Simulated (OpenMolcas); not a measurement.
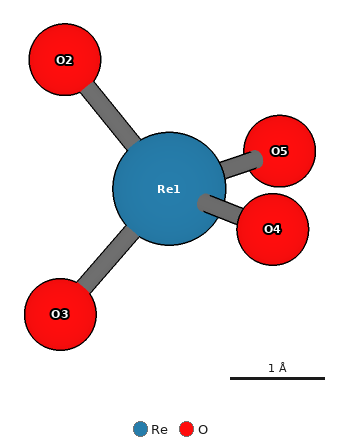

Fig. 1: The structure (ball-and-stick view, seen at a tilt; atoms are numbered from 1 in the order of the input). Sticks mark near contacts. Bond lengths as drawn: O–Re 1.79 Å.

**Single-point calculation, with input and output: ReO$_{4}$ (charge −2) (part 1 of 4)**

System: ReO$_{4}$, charge −2, multiplicity 4.
Method: CASPT2/ANO-R1, sfX2C (OpenMolcas 26.06).

The geometry is that of the parent species in another charge or spin state. The geometry comes from this level: GFN2-xTB.

## Input
```
* O4Re CASPT2

&GATEWAY
  BasisSet
  Re.ANO-R1....
  Re1 0.001060 -0.000200 -0.000110 angstrom
  End of Basis
  BasisSet
  O.ANO-R1....
  O2 0.169170 -0.290260 1.753760 angstrom
  O3 1.707240 0.282040 -0.443310 angstrom
  O4 -0.783680 1.348590 -0.869840 angstrom
  O5 -1.093790 -1.340170 -0.440500 angstrom
  End of Basis
  RICD
  Finite
  RX2C

&SEWARD

&RASSCF
  FileOrb=$CurrDir/step2.RasOrb
  Spin=4
  Nactel=7 0 0
  Inactive=51
  Ras2=8
  OrbListing=NoCore
  OrbAppear=Compact

&CASPT2
  IPEA=0
  Imaginary=0.2
```

Machine: 1 thread of Arm Neoverse V2, 24 GiB of memory available, shared host.

Run as:
```bash
export MOLCAS_MEM=1860
pymolcas step7.input > step7.log
```

## Output
```
--- Start Module: gateway ---

                                              &GATEWAY

                       available to each process: 1.9 GB of memory, 1 thread

++    Symmetry information:
      ---------------------

                    Character Table for C1

                             E
                    a        1  x, y, xy, Rz, z, xz, Ry, yz, Rx, I
--

++    Basis set information:
      ----------------------

      Basis set label: RE.ANO-R...7S5P4D2F.

      Electronic valence basis set:
      ------------------
      Associated Effective Charge  75.000000 au
      Associated Actual Charge     75.000000 au
      Nuclear Model: Finite nucleus - Gaussian distribution
        Gaussian exponent, Xi/bohr**(-2):  1.46717E+08

      Shell  nPrim  nBasis  Cartesian Spherical Contaminant
         s      25       7        X
         p      20       5        X
         d      15       4                 X
         f      10       2                 X

      Basis set label: O.ANO-R...3S2P1D.

      Electronic valence basis set:
      ------------------
      Associated Effective Charge   8.000000 au
      Associated Actual Charge      8.000000 au
      Nuclear Model: Finite nucleus - Gaussian distribution
        Gaussian exponent, Xi/bohr**(-2):  5.86314E+08

      Shell  nPrim  nBasis  Cartesian Spherical Contaminant
         s      13       3        X
         p       8       2        X
         d       4       1                 X
--

++    Molecular structure info:
      -------------------------

                    ************************************************
                    **** Cartesian Coordinates / bohr, angstrom ****
                    ************************************************

     Center  Label                x              y              z                     x              y              z
        1      RE1              0.002003      -0.000378      -0.000208              0.001060      -0.000200      -0.000110
        2      O2               0.319685      -0.548512       3.314126              0.169170      -0.290260       1.753760
        3      O3               3.226216       0.532978      -0.837734              1.707240       0.282040      -0.443310
        4      O4              -1.480941       2.548466      -1.643759             -0.783680       1.348590      -0.869840
        5      O5              -2.066964      -2.532554      -0.832424             -1.093790      -1.340170      -0.440500

                    ***************************************
                    *    InterNuclear Distances / bohr    *
                    ***************************************

               1 RE1           2 O2            3 O3            4 O4            5 O5
    1 RE1      0.000000
    2 O2       3.374342        0.000000
    3 O3       3.373643        5.182228        0.000000
    4 O4       3.375942        6.116711        5.183550        0.000000
    5 O5       3.374185        5.179420        6.116802        5.178653        0.000000

                    *******************************************
                    *    InterNuclear Distances / angstrom    *
                    *******************************************

               1 RE1           2 O2            3 O3            4 O4            5 O5
    1 RE1      0.000000
    2 O2       1.785625        0.000000
    3 O3       1.785255        2.742317        0.000000
    4 O4       1.786472        3.236824        2.743016        0.000000
    5 O5       1.785542        2.740831        3.236872        2.740425        0.000000
--

            Nuclear Potential Energy            781.54839149 au

--- Stop Module: gateway /rc=_RC_ALL_IS_WELL_ ---
--- Module gateway spent 15 seconds ---

--- Start Module: seward ---

                                              &SEWARD

                       available to each process: 1.9 GB of memory, 1 thread

               SEWARD will generate:
                  Multipole Moment integrals up to order  2
                  Kinetic Energy integrals
                  Nuclear Attraction integrals (finite nuclei - Gaussian type)
                  One-Electron Hamiltonian integrals
                  Velocity integrals
                  Relativistic X2C integrals
                  Orbital angular momentum around (  0.0014  -0.0003  -0.0001 )
                  Velocity quadrupole around (  0.0014  -0.0003  -0.0001 )
                  Atomic mean-field integrals
                  RI decomposed two-electron repulsion integrals stored Cholesky style
                   - acCD auxiliary basis
                   - CD Threshold:   1.00E-04

                   Integrals are discarded if absolute value <: 1.00E-14
                   Integral cutoff threshold is set to       <: 1.00E-16

            Nuclear Potential Energy            781.54839149 au

      Basis set specifications :
      Symmetry species         a
      Basis functions          112

--- Stop Module: seward /rc=_RC_ALL_IS_WELL_ ---
--- Module seward spent 8 seconds ---

--- Start Module: rasscf ---

                                              &RASSCF

                       available to each process: 1.9 GB of memory, 1 thread

      Header of the ONEINT file:
      --------------------------

      OrdInt status: non-squared

      Cartesian coordinates in angstrom:
      -----------------------------------------------------
      No.  Label        X            Y            Z
      -----------------------------------------------------
       1   RE1        0.00106000  -0.00020000  -0.00011000
       2   O2         0.16917000  -0.29026000   1.75376000
       3   O3         1.70724000   0.28204000  -0.44331000
       4   O4        -0.78368000   1.34859000  -0.86984000
       5   O5        -1.09379000  -1.34017000  -0.44050000
      -----------------------------------------------------
      Nuclear repulsion energy =  781.54839149

++    Wave function specifications:
      -----------------------------

      Number of closed shell electrons         102
      Number of electrons in active shells       7
      Max number of holes in RAS1 space          0
      Max nr of electrons in RAS3 space          0
      Number of inactive orbitals               51
      Number of active orbitals                  8
      Number of secondary orbitals              53
      Spin quantum number                      1.5
      State symmetry                             1
--

++    Orbital specifications:
      -----------------------

      Symmetry species                           1
                                                 a
      Frozen orbitals                            0
      Inactive orbitals                         51
      Active orbitals                            8
      RAS1 orbitals                              0
      RAS2 orbitals                              8
      RAS3 orbitals                              0
      Secondary orbitals                        53
      Deleted orbitals                           0
      Number of basis functions                112
--

++    CI expansion specifications:
      ----------------------------

      Number of CSFs                          1344
      Number of determinants                  1568
      Number of root(s) required                 1
      Root chosen for geometry opt.              1
      CI root used                               1

      highest root included in the CI            1
      max. size of the explicit Hamiltonian    200
--

++    Optimization specifications:
      ----------------------------

      RASSCF algorithm: LK RI/DF
      Maximum number of macro iterations       200
      Maximum number of SX iterations          100
      Threshold for RASSCF energy            1.000E-08
      Threshold for max MO rotation          1.000E-01
      Threshold for max BLB element          1.000E-04
      Level shift parameter                  5.000E-01
      Make Quasi-Newton update
--

      The MO-coefficients are taken from the file:
      step2.RasOrb
      Title: RASSCF average (pseudo-natural) orbitals

      Total molecular charge   -2.00

      ************************************************************************************************************************
      *                                            Wave function control section                                             *
      ************************************************************************************************************************

                                         RASSCF iterations: Energy and convergence statistics
                                         ----------------------------------------------------

          iter iter root      energy       change     param      element    value   shift minimum  type update hh:mm:ss
 Nr of preliminary CI iterations:   5
      Total energies have been shifted. Add               -16000.00 au
        1   1    8    1  -987.95554480    0.00E+00  -1.11E-01*  43  65 1  5.27E-02*  0.43   0.00    SX    NO    0:00:01
        2   4   11    1  -987.97388475   -1.83E-02*  9.24E-02   56  69 1 -1.70E-02*  0.39   0.00    SX    NO    0:00:00
        3   3   10    1  -987.97765792   -3.77E-03*  7.54E-02   43  65 1  1.72E-02*  0.40   0.00    SX    NO    0:00:00
        4   4   12    1  -987.97982729   -2.17E-03*  6.61E-02   56  69 1 -8.55E-03*  0.39   0.00    SX    NO    0:00:00
        5   4   11    1  -987.98095065   -1.12E-03* -1.13E-01*  43  65 1  5.42E-03*  0.39   1.74    QN   YES    0:00:00
        6   5   11    1  -987.98218385   -1.23E-03* -7.31E-02   56  76 1 -5.55E-03*  0.39   1.51    QN   YES    0:00:00
        7   4   11    1  -987.98263778   -4.54E-04* -5.03E-02   56  76 1 -4.98E-03*  0.38   1.62    QN   YES    0:00:00
        8   5   11    1  -987.98292349   -2.86E-04* -1.93E-02   56  76 1 -3.76E-03*  0.38   1.23    QN   YES    0:00:00
        9   5   11    1  -987.98310408   -1.81E-04*  2.14E-02   56  76 1 -2.38E-03*  0.38   1.55    QN   YES    0:00:00
       10   5   12    1  -987.98332990   -2.26E-04* -1.63E-02   51  69 1 -1.67E-03*  0.38   1.08    QN   YES    0:00:00
       11   4   12    1  -987.98339116   -6.13E-05* -2.15E-02   48  68 1  2.60E-03*  0.39   2.50    LS   YES    0:00:00
       12   5   12    1  -987.98339595   -4.79E-06*  6.95E-03   48  68 1  3.53E-03*  0.39   0.55    QN   YES    0:00:00
       13   5   12    1  -987.98346516   -6.92E-05*  8.79E-03   48  68 1  1.63E-03*  0.39   1.30    QN   YES    0:00:00
       14   4   11    1  -987.98352061   -5.55E-05*  8.36E-03   36  91 1 -8.32E-04*  0.39   1.10    QN   YES    0:00:00
       15   4   11    1  -987.98354695   -2.63E-05*  4.96E-02   36  91 1 -5.67E-04*  0.39   1.53    QN   YES    0:00:00
       16   6   12    1  -987.98357780   -3.08E-05*  1.51E-02   48  68 1 -6.09E-03*  0.39   0.66    QN   YES    0:00:00
       17   5   11    1  -987.98362118   -4.34E-05*  1.38E-02   51  69 1  1.16E-03*  0.39   0.73    QN   YES    0:00:00
       18   5   12    1  -987.98365106   -2.99E-05*  1.87E-02   48  68 1 -1.36E-03*  0.39   2.50    LS   YES    0:00:00
       19   5   12    1  -987.98368424   -3.32E-05*  5.21E-02   48  68 1 -1.84E-03*  0.39   1.61    QN   YES    0:00:00
       20   6   12    1  -987.98376608   -8.18E-05*  4.88E-02   44  64 1  2.81E-03*  0.39   1.37    QN   YES    0:00:00
       21   5   12    1  -987.98383188   -6.58E-05*  5.36E-02   44  64 1  1.95E-03*  0.38   1.95    QN   YES    0:00:00
       22   5   12    1  -987.98389000   -5.81E-05*  5.93E-02   44  64 1  1.52E-03*  0.38   2.40    QN   YES    0:00:00
       23   5   13    1  -987.98396204   -7.20E-05*  5.90E-02   56  90 1  1.01E-03*  0.38   2.50    LS   YES    0:00:00
       24   5   14    1  -987.98398603   -2.40E-05* -3.20E-02   56  90 1  1.52E-03*  0.38   0.87    QN   YES    0:00:00
       25   5   14    1  -987.98408717   -1.01E-04* -8.53E-02   44  64 1 -2.31E-03*  0.38   2.50    QN   YES    0:00:00
       26   5   14    1  -987.98431462   -2.27E-04* -1.33E-01*  44  64 1 -2.73E-03*  0.38   1.73    QN   YES    0:00:00
       27   5   15    1  -987.98454113   -2.27E-04*  4.25E-02   44  64 1 -4.26E-03*  0.37   0.90    QN   YES    0:00:00
       28   4   15    1  -987.98468365   -1.43E-04*  3.28E-02   48  68 1  3.76E-03*  0.38   0.73    QN   YES    0:00:00
       29   5   15    1  -987.98494628   -2.63E-04* -6.97E-02   43  64 1 -2.23E-03*  0.37   2.11    QN   YES    0:00:00
       30   5   15    1  -987.98522043   -2.74E-04* -3.51E-02   53  66 1 -1.52E-03*  0.37   1.23    QN   YES    0:00:00
       31   4   15    1  -987.98537266   -1.52E-04* -2.53E-02   56  69 1  1.50E-03*  0.37   1.03    QN   YES    0:00:00
       32   4   15    1  -987.98545071   -7.81E-05* -6.34E-02   55  66 1 -1.17E-03*  0.37   1.29    QN   YES    0:00:00
       33   5   15    1  -987.98550515   -5.44E-05* -2.42E-02   48  68 1 -9.03E-04*  0.37   0.82    QN   YES    0:00:00
       34   4   15    1  -987.98555976   -5.46E-05*  1.23E-02   53  66 1  7.62E-04*  0.37   1.33    QN   YES    0:00:00
       35   4   15    1  -987.98559591   -3.62E-05* -2.23E-02   53  66 1  5.52E-04*  0.37   2.10    QN   YES    0:00:00
       36   5   15    1  -987.98563828   -4.24E-05* -2.24E-02   53  60 1 -6.45E-04*  0.38   1.63    QN   YES    0:00:00
       37   4   15    1  -987.98567039   -3.21E-05* -2.49E-02   53  60 1 -7.82E-04*  0.38   1.95    QN   YES    0:00:00
       38   5   15    1  -987.98570494   -3.45E-05* -2.38E-02   53  60 1 -7.37E-04*  0.38   1.76    QN   YES    0:00:00
       39   4   15    1  -987.98573404   -2.91E-05* -1.86E-02   49  58 1 -4.80E-04*  0.38   1.77    QN   YES    0:00:00
       40   4   15    1  -987.98575772   -2.37E-05*  1.50E-02   52  68 1  4.14E-04*  0.38   1.78    QN   YES    0:00:00
       41   5   14    1  -987.98577585   -1.81E-05*  1.47E-02   53  60 1  4.24E-04*  0.38   2.06    LS   YES    0:00:00
       42   5   15    1  -987.98577986   -4.01E-06*  3.84E-03   53  60 1  7.59E-04*  0.38   0.79    QN   YES    0:00:00
       43   4   14    1  -987.98579122   -1.14E-05*  5.58E-03   53  60 1  5.22E-04*  0.38   2.50    LS   YES    0:00:00
       44   4   14    1  -987.98579987   -8.65E-06*  9.23E-03   51  78 1 -3.52E-04*  0.38   1.43    QN   YES    0:00:00
       45   5   14    1  -987.98581041   -1.05E-05*  1.29E-02   48  57 1 -3.23E-04*  0.38   2.50    LS   YES    0:00:00
       46   5   14    1  -987.98581242   -2.01E-06*  8.40E-03   49  66 1  5.39E-04*  0.38   0.62    QN   YES    0:00:00
       47   5   14    1  -987.98582301   -1.06E-05*  1.19E-02   49  66 1  3.69E-04*  0.38   2.50    LS   YES    0:00:00
       48   5   14    1  -987.98582990   -6.90E-06* -1.28E-02   56  68 1  4.01E-04*  0.38   1.27    QN   YES    0:00:00
       49   5   14    1  -987.98584274   -1.28E-05* -1.76E-02   50  60 1  2.62E-04*  0.38   2.50    LS   YES    0:00:00
       50   5   14    1  -987.98585369   -1.09E-05*  3.35E-02   53  62 1  4.02E-04*  0.38   2.50    QN   YES    0:00:00
       51   6   14    1  -987.98587497   -2.13E-05*  4.06E-02   48  68 1 -5.30E-04*  0.38   2.50    LS   YES    0:00:00
       52   6   15    1  -987.98588783   -1.29E-05*  4.81E-02   45  57 1 -8.03E-04*  0.38   2.50    QN   YES    0:00:00
       53   6   15    1  -987.98593995   -5.21E-05*  1.82E-01*  45  57 1 -1.09E-03*  0.38   2.50    QN   YES    0:00:00
       54   6   24    1  -987.98546254    4.77E-04*  2.91E-02   45  57 1 -6.33E-03*  0.38   0.33    SX   YES    0:00:00
       55   4   18    1  -987.98661457   -1.15E-03*  1.03E-01*  45  57 1 -5.05E-03*  0.38   2.50    QN   YES    0:00:00
       56   5   42    1  -987.99123238   -4.62E-03*  1.33E-01*  45  54 1 -5.24E-03*  0.38   2.50    QN   YES    0:00:00
       57   5   30    1  -987.99160520   -3.73E-04* -4.48E-02   56  69 1 -1.15E-02*  0.38   0.57    SX   YES    0:00:00
       58   5   24    1  -987.99749192   -5.89E-03* -8.15E-02   45  54 1 -9.75E-03*  0.38   2.15    QN   YES    0:00:00
       59   4   24    1  -988.00092196   -3.43E-03* -1.05E-01*  45  54 1 -6.90E-03*  0.38   1.31    QN   YES    0:00:00
       60   4   20    1  -988.00224620   -1.32E-03*  7.72E-02   53  66 1  5.84E-03*  0.38   0.75    QN   YES    0:00:00
       61   4   24    1  -988.00321693   -9.71E-04* -3.10E-02   47  57 1  5.61E-03*  0.38   0.80    QN   YES    0:00:00
       62   4   24    1  -988.00420637   -9.89E-04* -4.37E-02   48  68 1 -3.96E-03*  0.38   1.56    QN   YES    0:00:00
       63   4   22    1  -988.00500019   -7.94E-04*  8.00E-02   53  64 1  2.24E-03*  0.38   1.60    QN   YES    0:00:00
       64   4   21    1  -988.00564569   -6.45E-04* -6.44E-02   47  58 1 -2.94E-03*  0.38   1.21    QN   YES    0:00:00
       65   4   20    1  -988.00611406   -4.68E-04*  5.98E-02   45  59 1  3.70E-03*  0.38   1.36    QN   YES    0:00:00
       66   4   20    1  -988.00656012   -4.46E-04* -3.92E-02   45  59 1  3.39E-03*  0.38   1.57    QN   YES    0:00:00
       67   4   20    1  -988.00693534   -3.75E-04* -2.15E-02   48  68 1  2.22E-03*  0.38   1.41    QN   YES    0:00:00
       68   4   20    1  -988.00710646   -1.71E-04* -1.79E-02   53  68 1  1.10E-03*  0.38   1.51    QN   YES    0:00:00
       69   4   19    1  -988.00722153   -1.15E-04*  2.46E-02   45  59 1 -1.20E-03*  0.38   1.84    QN   YES    0:00:00
       70   5   19    1  -988.00734489   -1.23E-04*  3.32E-02   45  59 1 -1.24E-03*  0.38   2.03    QN   YES    0:00:00
       71   5   20    1  -988.00748782   -1.43E-04* -4.06E-02   48  68 1 -1.19E-03*  0.38   1.92    QN   YES    0:00:00
       72   5   20    1  -988.00764397   -1.56E-04* -4.80E-02   48  68 1 -1.55E-03*  0.38   1.74    QN   YES    0:00:00
       73   5   20    1  -988.00780088   -1.57E-04* -4.09E-02   45  57 1 -1.75E-03*  0.38   1.74    QN   YES    0:00:00
       74   5   20    1  -988.00795848   -1.58E-04*  3.17E-02   45  57 1 -1.57E-03*  0.38   1.68    QN   YES    0:00:00
       75   4   20    1  -988.00808957   -1.31E-04* -1.78E-02   45  59 1  1.16E-03*  0.38   1.60    QN   YES    0:00:00
       76   4   20    1  -988.00817429   -8.47E-05*  1.05E-02   55  63 1  8.62E-04*  0.38   1.49    QN   YES    0:00:00
       77   4   19    1  -988.00822595   -5.17E-05* -7.76E-03   44  58 1  6.09E-04*  0.38   1.44    QN   YES    0:00:00
       78   4   19    1  -988.00825930   -3.34E-05*  6.56E-03   45  57 1  6.29E-04*  0.38   1.43    QN   YES    0:00:00
       79   4   18    1  -988.00828120   -2.19E-05*  6.18E-03   45  57 1  5.13E-04*  0.38   1.40    QN   YES    0:00:00
       80   4   17    1  -988.00829603   -1.48E-05*  6.47E-03   53  61 1 -3.72E-04*  0.38   1.51    QN   YES    0:00:00
       81   4   18    1  -988.00830788   -1.19E-05* -5.67E-03   45  59 1  3.40E-04*  0.38   1.61    QN   YES    0:00:00
       82   4   18    1  -988.00831790   -1.00E-05* -6.08E-03   45  59 1  4.06E-04*  0.38   1.56    QN   YES    0:00:00
       83   5   18    1  -988.00832597   -8.07E-06*  4.34E-03   45  57 1 -3.30E-04*  0.38   1.65    QN   YES    0:00:00
       84   5   17    1  -988.00833291   -6.94E-06* -4.40E-03   53  61 1  2.86E-04*  0.38   1.66    QN   YES    0:00:00
       85   5   17    1  -988.00833864   -5.72E-06*  4.21E-03   45  59 1 -2.39E-04*  0.37   1.64    QN   YES    0:00:00
       86   5   16    1  -988.00834350   -4.86E-06* -4.54E-03   45  59 1 -2.81E-04*  0.37   1.59    QN   YES    0:00:00
       87   5   17    1  -988.00834737   -3.87E-06*  4.21E-03   45  56 1  2.00E-04*  0.37   1.51    QN   YES    0:00:00
```

Cost: the OpenMolcas run behind this (5 atoms in its input) took 95 s on one thread of Arm Neoverse V2. The machine was shared with other jobs.
